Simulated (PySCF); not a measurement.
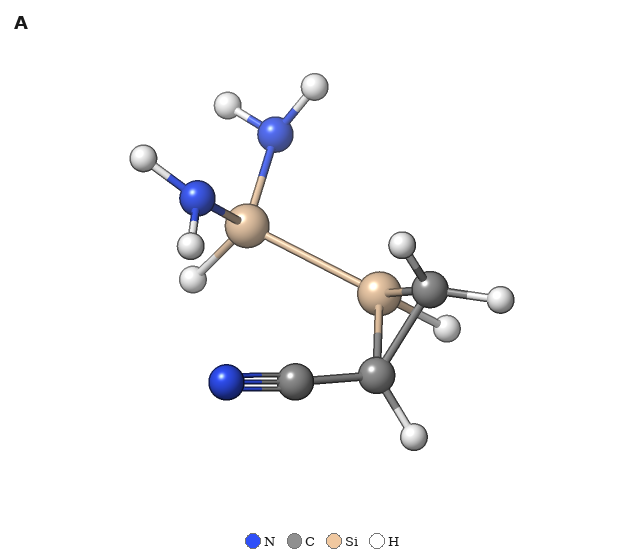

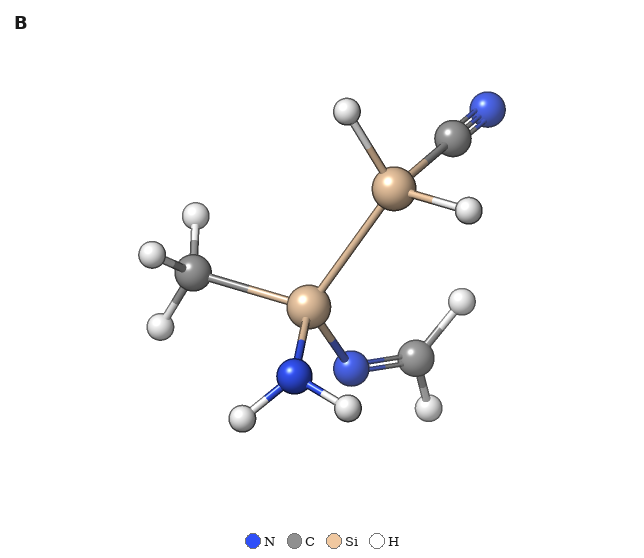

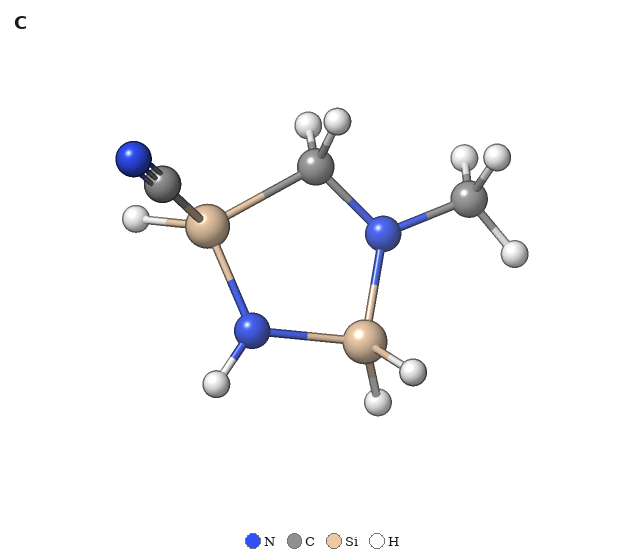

3 stationary structures of one formula. Geometries: GFN2-xTB. Electronic energies: PBE0/pcSseg-1 (PySCF 2.14.0), without zero-point energy. No frequency run is at hand to confirm each as a minimum. Each is one conformer, not always the lowest.

**Are they conformers, stereoisomers or constitutional isomers?**

They are constitutional isomers of C3H9N3Si2: A `N#C[C@@H]1C[Si@@H]1[SiH](N)N`, B `C=N[Si@@](C)(N)[SiH2]C#N`, C `CN1C[Si@H](C#N)N[SiH2]1`.

**Rank them by energy, lowest first.**

C is lowest; B lies 21.0 kcal/mol above it, A lies 26.3 kcal/mol above it.

The geometry is semi-empirical. Around Si such bond lengths and angles can be off by a tenth of an ångström or more and by several degrees, and values that hang on the shape move with them.

Cost: 3 timed runs behind this (PBE0/pcSseg-1 NMR shielding; inputs of 17 atoms) took 57 to 71 s of wall time each, on one thread of Arm Neoverse N1. The hosts were shared with other jobs, which can slow a run.
